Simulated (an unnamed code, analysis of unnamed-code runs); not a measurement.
**Tl_Ba (−1) in a 64-atom cell of BaO (Fm-3m)**

One charge state (−1) of a substitutional impurity in BaO (Fm-3m), run in a cell of 64 host atoms with 1 Ba taken out and 1 Tl put in.

Program: the unnamed code. Level of theory: plane-wave PAW DFT, LDA; relaxation and single points of a defect supercell at fixed charge in a uniform background. Results are calculated unless marked as measured.

### Step 1. The starting structure

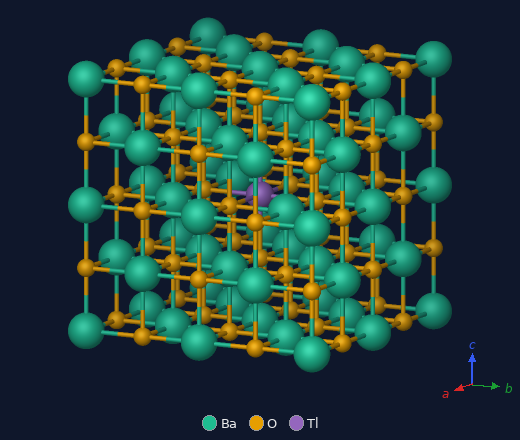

The starting structure, seen from a free direction (barium teal, oxygen orange, thallium purple). Some periodic images of atoms are drawn too.

The cell holds 64 atoms: 31 Ba, 32 O and 1 Tl. Its edges and angles: a = 10.868 Å, b = 10.868 Å, c = 10.868 Å, α = 90.0°, β = 90.0°, γ = 90.0°. It derives from BaO (space group Fm-3m). Nearest the centre at fractional (0.500, 0.500, 0.500): Tl57 at 0.00 Å, O62 at 2.72 Å, O61 at 2.72 Å, O31 at 2.72 Å, O63 at 2.72 Å, O53 at 2.72 Å, O46 at 2.72 Å, Ba12 at 3.84 Å. The cell carries charge −1.

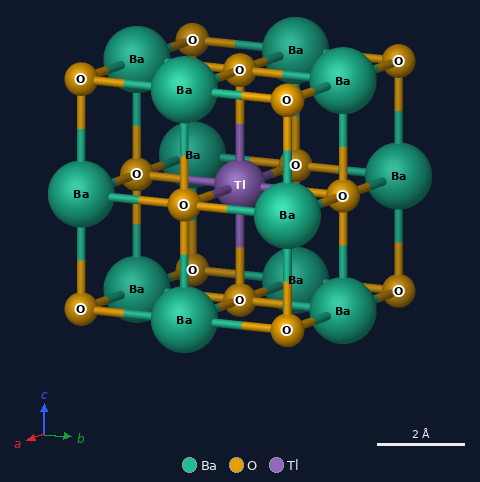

The atoms within 5 Å of the centre.

Structure file:

```xyz
64
Lattice="10.8681 0.0000 0.0000 0.0000 10.8681 0.0000 0.0000 0.0000 10.8681" Properties=species:S:1:pos:R:3 pbc="T T T"
Ba    0.0000    0.0000    0.0000
Ba    0.0000    2.7170    2.7170
Ba    2.7170    0.0000    2.7170
Ba    2.7170    2.7170    0.0000
O     0.0000    0.0000    2.7170
O     0.0000    2.7170    0.0000
O     2.7170    0.0000    0.0000
O     2.7170    2.7170    2.7170
Ba    0.0000    0.0000    5.4340
Ba    0.0000    2.7170    8.1511
Ba    2.7170    0.0000    8.1511
Ba    2.7170    2.7170    5.4340
O     0.0000    0.0000    8.1511
O     0.0000    2.7170    5.4340
O     2.7170    0.0000    5.4340
O     2.7170    2.7170    8.1511
Ba    0.0000    5.4340    0.0000
Ba    0.0000    8.1511    2.7170
Ba    2.7170    5.4340    2.7170
Ba    2.7170    8.1511    0.0000
O     0.0000    5.4340    2.7170
O     0.0000    8.1511    0.0000
O     2.7170    5.4340    0.0000
O     2.7170    8.1511    2.7170
Ba    0.0000    5.4340    5.4340
Ba    0.0000    8.1511    8.1511
Ba    2.7170    5.4340    8.1511
Ba    2.7170    8.1511    5.4340
O     0.0000    5.4340    8.1511
O     0.0000    8.1511    5.4340
O     2.7170    5.4340    5.4340
O     2.7170    8.1511    8.1511
Ba    5.4340    0.0000    0.0000
Ba    5.4340    2.7170    2.7170
Ba    8.1511    0.0000    2.7170
Ba    8.1511    2.7170    0.0000
O     5.4340    0.0000    2.7170
O     5.4340    2.7170    0.0000
O     8.1511    0.0000    0.0000
O     8.1511    2.7170    2.7170
Ba    5.4340    0.0000    5.4340
Ba    5.4340    2.7170    8.1511
Ba    8.1511    0.0000    8.1511
Ba    8.1511    2.7170    5.4340
O     5.4340    0.0000    8.1511
O     5.4340    2.7170    5.4340
O     8.1511    0.0000    5.4340
O     8.1511    2.7170    8.1511
Ba    5.4340    5.4340    0.0000
Ba    5.4340    8.1511    2.7170
Ba    8.1511    5.4340    2.7170
Ba    8.1511    8.1511    0.0000
O     5.4340    5.4340    2.7170
O     5.4340    8.1511    0.0000
O     8.1511    5.4340    0.0000
O     8.1511    8.1511    2.7170
Tl    5.4340    5.4340    5.4340
Ba    5.4340    8.1511    8.1511
Ba    8.1511    5.4340    8.1511
Ba    8.1511    8.1511    5.4340
O     5.4340    5.4340    8.1511
O     5.4340    8.1511    5.4340
O     8.1511    5.4340    5.4340
O     8.1511    8.1511    8.1511
```

Screening for the image-charge correction: ε∞ = 4.31, ε0 = 77.09, computed on the host (DFPT, PBEsol, on the LDA cell), and a cell off the functional's own equilibrium shifts the ionic part.

The cell's shortest repeat is 10.9 Å.

### Step 2. Geometry, LDA

Random displacements of about 0.05 Å break the site symmetry at the start, so that the relaxation can reach a distorted minimum if there is one. Forces are taken at the zone centre alone. The cell holds 1 electron more than the neutral one, with a uniform background that keeps it neutral on the whole.

The input, qm1.relax_smeared/input.yaml:

```yaml
crystal:
  lattice:
    - [5.43403754, 0.0, 0.0]
    - [0.0, 5.43403754, 0.0]
    - [0.0, 0.0, 5.43403754]
  atoms:
    - { symbol: Ba, position: [0.0, 0.0, 0.0] }
    - { symbol: Ba, position: [0.0, 0.5, 0.5] }
    - { symbol: Ba, position: [0.5, 0.0, 0.5] }
    - { symbol: Ba, position: [0.5, 0.5, 0.0] }
    - { symbol: O, position: [0.0, 0.0, 0.5] }
    - { symbol: O, position: [0.0, 0.5, 0.0] }
    - { symbol: O, position: [0.5, 0.0, 0.0] }
    - { symbol: O, position: [0.5, 0.5, 0.5] }
  supercell: [2, 2, 2]
  defects: [{ substitution: { at: 56, symbol: Tl } }]
total_charge: -1
basis:
  ecutwfc: 420
  xc_grid: 2
hamiltonian:
  xc: lda
kpoints:
  mp_grid: { grid: [1, 1, 1] }
scf:
  occupations: { method: fermi_dirac, width: 0.01 }
  max_iter: 100
output:
  forces: true
  charged_corrections: { epsilon: 4.31, static_epsilon: 77.09 }
relax:
  f_tol: 0.01
  max_steps: 80
  random_displacement: { amplitude: 0.05, seed: 2799 }
checkpoint:
  write: "../qm1.relax_smeared.run"
  compress: false
  write_wavefunctions: true
  write_every: 100000
```

The run is started by

```bash
$ dft run input.yaml --threads 4 --pin off --max-ram 14131MiB --backend cpu --events-out ev --progress --plain --runs-dir out
```

Numbers of over 12 decimals in the logs are rounded to 6 here.

The log of the run:

```text
[... repeated set-up lines and file paths are left out, and long positions are rounded to six places ...]
Engine: dft, aarch64-unknown-linux-gnu
Pseudopotentials: kind: paw
Pseudopotential: Ba, paw, valence charge 10, recommended cutoff 420 eV (normal), Ba.paw
Pseudopotential: O, paw, valence charge 6, recommended cutoff 420 eV (normal), O.paw
Pseudopotential: Tl, paw, valence charge 13, recommended cutoff 420 eV (normal), Tl.paw
Functional definition: SPW92
  exchange = slater_x
  correlation = pw_c
Crystal: 64 atoms, lattice volume = 1283.683 Å³
Basis set: ecut = 420 eV, 25173 PW (Γ), exchange–correlation on 150×150×150 points (8 copies of the dense FFT grid, shifted against one another)
Bands: 322, of which v1, the nominal top of the filled ones, is band 258 counted from 1 (257 counted from 0)
Symmetry: 1 space group operations
k-points: 1
Non-local potential: Ba, projectors of the file, l = 0: 3, l = 1: 2, l = 2: 2, l = 3: 2
Non-local potential: O, projectors of the file, l = 0: 2, l = 1: 2, l = 2: 1
Non-local potential: Tl, projectors of the file, l = 0: 2, l = 1: 2, l = 2: 2, l = 3: 1
PAW form: soft (Blöchl's): semilocal exchange-correlation on the pseudo side does not see the compensation charge
PAW frozen core: Ba, regenerated for the run's functional, and the local potential with it (the file was generated under x = pbe(κ = 0.804, μ = 0.219515), c = pbe(β = 0.066725))
PAW frozen core: O, regenerated for the run's functional, and the local potential with it (the file was generated under x = pbe(κ = 0.804, μ = 0.219515), c = pbe(β = 0.066725))
PAW frozen core: Tl, regenerated for the run's functional, and the local potential with it (the file was generated under x = pbe(κ = 0.804, μ = 0.219515), c = pbe(β = 0.066725))
PAW one-centre angular grid: Ba, 194 points (default); XC on 64 Gauss nodes
PAW one-centre angular grid: O, 110 points (default); XC on 64 Gauss nodes
PAW one-centre angular grid: Tl, 590 points (default); XC on 64 Gauss nodes
Initial density: superposition of atomic densities (neutral atoms scaled as one to the charged cell's electrons: chi_scale 0, normalization atom), corrected by the library's trained network
Initial wavefunctions: pseudopotential atomic-orbital guess
Functional: x = slater, c = lda
SCF iter   1: F=—  HF=-208151.938036 eV  |F-HF|=—  |Δ(HF+E_count)|=         —  Δρ=1.36e-2  dr2=2.66e0  ethr=1.77e-3  ⟨swp⟩=7.0  Hψ=1469  notcnv=0  defer=36
preconditioner: auto → Resta (q_TF=auto, 2.344 Å⁻¹)  ε∞=4.5  [insulator: Δε(μ)=1.145 eV  Ē_g=11.760 eV  σ=0.010 eV  W_gap=1.00  n_scr=256 (ndim 8)  ℏωp=22.1 eV  f_vac=0.000  D(μ)=0.00/eV (n_scr^D=0)  ε∞_Penn≈4.5]
SCF iter   2: F=—  HF=-208151.398835 eV  |F-HF|=—  |Δ(HF+E_count)|=   5.39e-1  Δρ=3.36e-3  dr2=2.75e-1  ethr=5.15e-4  ⟨swp⟩=2.0  Hψ=451  notcnv=0  defer=55
SCF iter   3: F=—  HF=-208151.333290 eV  |F-HF|=—  |Δ(HF+E_count)|=   6.55e-2  Δρ=1.34e-3  dr2=6.09e-2  ethr=5.32e-5  ⟨swp⟩=3.0  Hψ=379  notcnv=0  defer=55
SCF iter   4: F=—  HF=-208151.312110 eV  |F-HF|=—  |Δ(HF+E_count)|=   2.12e-2  Δρ=2.99e-4  dr2=2.55e-3  ethr=1.18e-5  ⟨swp⟩=3.0  Hψ=488  notcnv=0  defer=55
SCF iter   5: F=—  HF=-208151.311466 eV  |F-HF|=—  |Δ(HF+E_count)|=   6.44e-4  Δρ=2.24e-4  dr2=5.87e-4  ethr=4.93e-7  ⟨swp⟩=2.0  Hψ=523  notcnv=0  defer=55
SCF iter   6: F=—  HF=-208151.309766 eV  |F-HF|=—  |Δ(HF+E_count)|=   1.70e-3  Δρ=3.71e-5  dr2=2.69e-5  ethr=1.14e-7  ⟨swp⟩=2.0  Hψ=525  notcnv=0  defer=55
SCF iter   7: F=-208151.309759 eV  HF=-208151.309761 eV  |F-HF|=1.72e-6  |Δ(HF+E_count)|=   5.25e-6  Δρ=1.33e-5  dr2=2.30e-6  ethr=4.84e-10  ⟨swp⟩=4.0  Hψ=1328  notcnv=0
SCF 1 converged in 7 iterations: F = -208151.309759 eV  dr2 = 2.30e-6
  greatest PAW one-centre occupation: 0.969 electrons in one spin orbital (limit 2), on the Tl atom at site 56 (counted from 0), in its partial waves of l = 2
relax step   1: F+E_penalty+E_count = -208151.30975914 eV  Δ(F+E_penalty+E_count) = +0.000e0 eV  max|allowed force component| = 1.322e0 eV/Å  Δτ_max = 0.0000 Å  (7 SCF iters, dr2 threshold 2.50e-6 eV, accepted)
[... the SCF cycles and remarks between the steps are left out from here to the last step ...]
relax step   2: F+E_penalty+E_count = -208152.42986346 eV  Δ(F+E_penalty+E_count) = -1.120e0 eV  max|allowed force component| = 4.811e-1 eV/Å  Δτ_max = 0.1950 Å  (6 SCF iters, dr2 threshold 1.00e-4 eV, accepted)
relax step   3: F+E_penalty+E_count = -208152.63250116 eV  Δ(F+E_penalty+E_count) = -2.026e-1 eV  max|allowed force component| = 2.444e-1 eV/Å  Δτ_max = 0.1283 Å  (6 SCF iters, dr2 threshold 1.45e-5 eV, accepted)
relax step   4: F+E_penalty+E_count = -208152.80705406 eV  Δ(F+E_penalty+E_count) = -1.746e-1 eV  max|allowed force component| = 2.563e-1 eV/Å  Δτ_max = 0.1434 Å  (6 SCF iters, dr2 threshold 7.91e-6 eV, accepted)
relax step   5: F+E_penalty+E_count = -208153.27029858 eV  Δ(F+E_penalty+E_count) = -4.632e-1 eV  max|allowed force component| = 1.325e-1 eV/Å  Δτ_max = 0.1507 Å  (6 SCF iters, dr2 threshold 1.70e-5 eV, accepted)
relax step   6: F+E_penalty+E_count = -208153.27942014 eV  Δ(F+E_penalty+E_count) = -9.122e-3 eV  max|allowed force component| = 8.699e-2 eV/Å  Δτ_max = 0.0857 Å  (6 SCF iters, dr2 threshold 4.68e-6 eV, accepted)
relax step   7: F+E_penalty+E_count = -208153.31832355 eV  Δ(F+E_penalty+E_count) = -3.890e-2 eV  max|allowed force component| = 6.949e-2 eV/Å  Δτ_max = 0.0623 Å  (6 SCF iters, dr2 threshold 2.02e-6 eV, accepted)
relax step   8: F+E_penalty+E_count = -208153.35366008 eV  Δ(F+E_penalty+E_count) = -3.534e-2 eV  max|allowed force component| = 6.161e-2 eV/Å  Δτ_max = 0.1852 Å  (6 SCF iters, dr2 threshold 2.08e-6 eV, accepted)
relax step   9: F+E_penalty+E_count = -208153.31577580 eV  Δ(F+E_penalty+E_count) = +3.788e-2 eV  max|allowed force component| = 5.001e-1 eV/Å  Δτ_max = 0.1989 Å  (7 SCF iters, dr2 threshold 2.42e-6 eV, rejected (line search))
relax step  10: F+E_penalty+E_count = -208153.35807404 eV  Δ(F+E_penalty+E_count) = -4.414e-3 eV  max|allowed force component| = 7.876e-2 eV/Å  Δτ_max = 0.0473 Å  (8 SCF iters, accepted)
relax step  11: F+E_penalty+E_count = -208153.36158021 eV  Δ(F+E_penalty+E_count) = -3.506e-3 eV  max|allowed force component| = 4.224e-3 eV/Å  Δτ_max = 0.0267 Å  (6 SCF iters, dr2 threshold 4.88e-6 eV, accepted)
iter 1 solved again at ethr=9.38e-12 eV; its pass at ethr=3.10e-3 eV (dr2=4.84e-8 eV) is discarded
SCF iter   1: F=—  HF=-208153.361580 eV  |F-HF|=—  |Δ(HF+E_count)|=         —  Δρ=1.78e-6  dr2=4.84e-8  ethr=9.38e-12  ⟨swp⟩=1.0  Hψ=896  notcnv=0  defer=55
iter 2 did not close the SCF: its close was put off for the readings that it lacked (scf_convergence_deferred on its scf_iter line)
SCF iter   2: F=-208153.361580 eV  HF=-208153.361580 eV  |F-HF|=8.15e-9  |Δ(HF+E_count)|=   6.08e-9  Δρ=7.65e-7  dr2=1.51e-8  ethr=9.38e-12  ⟨swp⟩=2.0  Hψ=358  notcnv=0  defer=55
iter 3 did not close the SCF: its close was put off for the readings that it lacked (scf_convergence_deferred on its scf_iter line)
SCF iter   3: F=-208153.361580 eV  HF=-208153.361580 eV  |F-HF|=2.21e-9  |Δ(HF+E_count)|=   2.42e-9  Δρ=3.31e-7  dr2=3.09e-9  ethr=2.93e-12  ⟨swp⟩=2.0  Hψ=363  notcnv=0  defer=55
iter 4 did not close the SCF: its close was put off for the readings that it lacked (scf_convergence_deferred on its scf_iter line)
SCF iter   4: F=-208153.361580 eV  HF=-208153.361580 eV  |F-HF|=8.73e-11  |Δ(HF+E_count)|=  8.44e-10  Δρ=6.41e-8  dr2=6.47e-11  ethr=1.00e-12  ⟨swp⟩=2.0  Hψ=364  notcnv=0  defer=55
iter 5 did not close the SCF: its close was put off for the readings that it lacked (scf_convergence_deferred on its scf_iter line)
SCF iter   5: F=-208153.361580 eV  HF=-208153.361580 eV  |F-HF|=1.46e-10  |Δ(HF+E_count)|=  2.91e-11  Δρ=2.34e-8  dr2=6.64e-12  ethr=1.00e-12  ⟨swp⟩=1.0  Hψ=267  notcnv=0  defer=55
SCF iter   6: F=-208153.361580 eV  HF=-208153.361580 eV  |F-HF|=1.16e-10  |Δ(HF+E_count)|=  1.16e-10  Δρ=6.55e-9  dr2=6.07e-13  ethr=1.00e-12  ⟨swp⟩=1.0  Hψ=593  notcnv=0
SCF 12 converged in 6 iterations: F = -208153.361580 eV  dr2 = 6.07e-13
relax step  12: F+E_penalty+E_count = -208153.36158023 eV  Δ(F+E_penalty+E_count) = -2.264e-8 eV  max|allowed force component| = 4.209e-3 eV/Å  Δτ_max = 0.0000 Å  (6 SCF iters, accepted)
NSCF: frozen V_eff on 1 k-points
the band table was solved once a step of the walk had ended and its energy, with any forces and stress, was formed, with the checks that follow a solve (1296 applications of the Hamiltonian). They found nothing against the state; [...]
SCF converged after 6 iterations
Free energy (F): -208153.361580 eV
Harris-Foulkes:  -208153.361580 eV  (|F-HF|=1.16e-10)
Internal energy: -208153.361580 eV  (E = F + TS)
E sigma→0 (E₀):  -208153.361580 eV
Fermi energy:    10.062753 eV
--- Per-component energies (eV) ---
  E_band       = -259.884422
  E_kinetic    = 11243.733656
  E_local      = -18358.291958  (includes V_loc(G=0)·N_el)
  E_nonlocal   = 3795.787868
  E_hartree    = 6571.853707
  E_xc         = -7805.776943
  E_vxc        = -7445.554306  (∫ρ·V_xc dr)
  E_paw        = -171358.197522  (= ΣΔE_a)
  E_vpaw       = -2639.345814  (= ΣTr[D̂ρ^β])
  E_aug_tail   = 0.078715  (compensation charges beyond the density's cutoff)
  E_ewald      = -32254.267014
  E_core_change = 11.717911  (= ΣΔE_core)
  E_smearing   = -0.000000  (= −TS)
  E_closure    = 0.000000  (closes the sum)
  E_deformation_potential = -19.755849  (in the stress; not in F)
  Σ components = -208153.361580   (vs F -208153.361580, Δ=0.00e0)
--- Forces (eV/Å), atoms counted from 1 ---
  atom   1  Ba    -0.00131429     0.00131633     0.00154458
  atom   2  Ba    -0.00025184     0.00066022     0.00086801
  [... 9 atoms left out ...]
  atom  12  Ba    -0.00061629     0.00036730    -0.00062579
  [... 6 atoms left out ...]
  atom  19  Ba    -0.00075321    -0.00117105     0.00001738
  [... 11 atoms left out ...]
  atom  31  O      0.00035507    -0.00200655    -0.00261684
  [... 2 atoms left out ...]
  atom  34  Ba     0.00084886     0.00166552     0.00209115
  [... 11 atoms left out ...]
  atom  46  O      0.00008807     0.00146190     0.00026079
  [... 6 atoms left out ...]
  atom  53  O      0.00056568     0.00080610     0.00062272
  [... 3 atoms left out ...]
  atom  57  Tl    -0.00109960     0.00043553     0.00085722
  [... 3 atoms left out ...]
  atom  61  O      0.00042615    -0.00032714    -0.00117451
  atom  62  O      0.00013069    -0.00138218    -0.00026857
  atom  63  O     -0.00420892    -0.00021183     0.00024728
  [... 1 atom left out ...]
  max |Σ_I F_I| component: 1.13e-6 eV/Å
--- Charged-cell corrections in eV (Makov–Payne, q = -1.000 e, ε = 77.090) ---
  F (periodic)     = -208153.361580  (uncorrected; the corrections below are reported, never added to it)
  E_corr1          = +0.024382  (monopole, q²α_M/2εL)
  F Makov-Payne    = -208153.337198  (F + E_corr1; no measured alignment; for a localised charge, not one spread in a band: unchecked)
  no potential alignment in this run, which stands beside a crystal: run the host's input off dft write-host-input, and read the two finished runs by dft place-levels (neither reads a slab, a wire or a sheet, whose cell leaves a vacuum)
--- Band table (eV) ---
  k-point 0: bands = ["-16.9303", "-16.7808", "-16.7798", "-16.7402", [... 314 left out ...] "15.0250", "15.2165", "15.2172", "15.2422"]
--- Relaxed structure (12 steps of the walk, 11 accepted, 0 SCFs on fresh bases) ---
  F+E_penalty+E_count = -208153.36158023 eV   max|allowed force component| = 4.209e-3 eV/Å
  atoms:
    - { symbol: Ba, position: [0.007321, -0.007600, -0.007690] }
    - { symbol: Ba, position: [0.009061, 0.242257, 0.242145] }
    [... 9 atoms left out ...]
    - { symbol: Ba, position: [0.260475, 0.250906, 0.491572] }
    [... 6 atoms left out ...]
    - { symbol: Ba, position: [0.260437, 0.491606, 0.250852] }
    [... 11 atoms left out ...]
    - { symbol: O, position: [0.219896, 0.502427, 0.502421] }
    [... 2 atoms left out ...]
    - { symbol: Ba, position: [0.509709, 0.243534, 0.243392] }
    [... 11 atoms left out ...]
    - { symbol: O, position: [0.501515, 0.253130, 0.497988] }
    [... 6 atoms left out ...]
    - { symbol: O, position: [0.501502, 0.498091, 0.253132] }
    [... 3 atoms left out ...]
    - { symbol: Tl, position: [0.512449, 0.487098, 0.487002] }
    [... 3 atoms left out ...]
    - { symbol: O, position: [0.497819, 0.502216, 0.781796] }
    - { symbol: O, position: [0.497804, 0.781849, 0.502049] }
    - { symbol: O, position: [0.749574, 0.498342, 0.498265] }
    [... 1 atom left out ...]
```

Elapsed: 1.9 min, on 4 threads of Arm Neoverse V1, shared host; peak memory 1.5 GiB.

Relaxation path:

| step | energy less that of the first step (eV) | largest force component (eV/Å) |
| --- | --- | --- |
| 1 | 0.0000 | 1.3222 |
| 2 | -1.1201 | 0.4811 |
| 3 | -1.3227 | 0.2444 |
| 4 | -1.4973 | 0.2563 |
| 5 | -1.9605 | 0.1325 |
| 6 | -1.9697 | 0.0870 |
| 7 | -2.0086 | 0.0695 |
| 8 | -2.0439 | 0.0616 |
| 9 | -2.0060 | 0.5001 |
| 10 | -2.0483 | 0.0788 |
| 11 | -2.0518 | 0.0042 |
| 12 | -2.0518 | 0.0042 |

Relaxation step 9 was tried and not accepted.

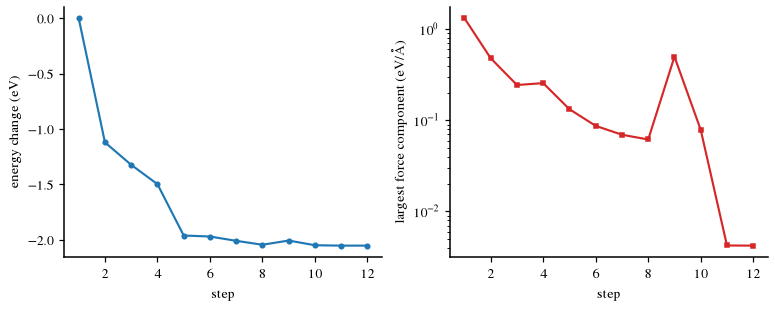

Energy and largest force along the relaxation.

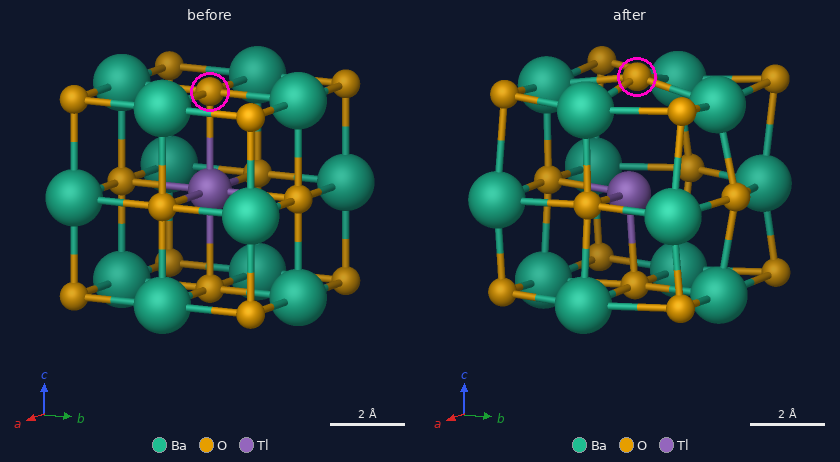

Before and after: the atoms that start within 5 Å of the centre. O61, which moves most, is ringed if it is among them.

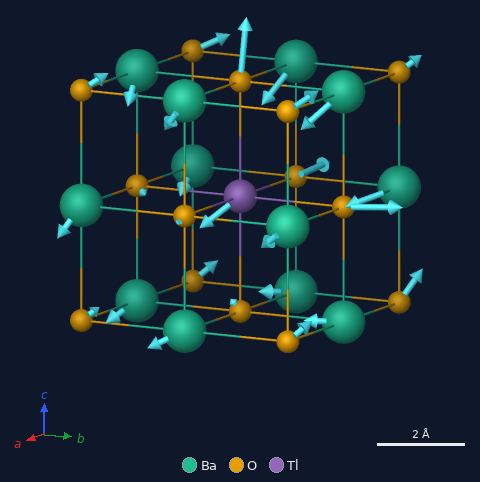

Displacements in the relaxation from the typed sites near the centre, exaggerated, the mean shift taken out; the longest in the cell stands for 0.35 Å.

The atoms that moved most (Å, from the sites as typed, ahead of the random displacement, the mean shift of all atoms taken out):

```csv
atom,dx,dy,dz,length
O61,-0.023,0.025,0.347,0.349
O62,-0.023,0.347,0.024,0.349
O31,-0.326,0.027,0.028,0.328
Ba28,0.180,-0.171,-0.073,0.258
Ba27,0.180,-0.073,-0.170,0.258
Ba58,0.073,-0.173,-0.173,0.255
Tl57,0.136,-0.139,-0.139,0.240
O29,-0.161,0.095,0.093,0.209
```

The largest force component ends at 0.0042 eV/Å, within the tolerance of 0.01 eV/Å. The energy fell by 2.05 eV, counted from the randomly displaced start.

Neighbours of Tl57 at the end:

| atom | distance (Å) |
| --- | --- |
| O53 | 2.547 |
| O46 | 2.548 |
| O63 | 2.583 |
| O31 | 3.188 |
| O62 | 3.211 |
| O61 | 3.212 |
| Ba44 | 3.738 |
| Ba51 | 3.738 |
| Ba34 | 3.744 |
| Ba60 | 3.750 |
| Ba59 | 3.750 |
| Ba19 | 3.754 |
| Ba12 | 3.754 |
| Ba42 | 3.758 |
| Ba50 | 3.758 |
| Ba28 | 3.790 |

(Part 1 of 2 ends here.)

[Logs are printed without paths, hosts, clocks, repeated set-up lines and the standing remarks that a program may print on its own settings, such as how far it seeks lower states.]

[Hosts, paths, dates, database ids (printed as entryN), source tags and the programs' standing remarks are cut or masked in the printed files.]

[A defect's name tells the site on which it was built; relaxed atoms can leave that site.]

[For some hosts the program warned that the k-mesh of the response run may be too coarse for force constants and the static dielectric constant; such warnings are not shown here.]
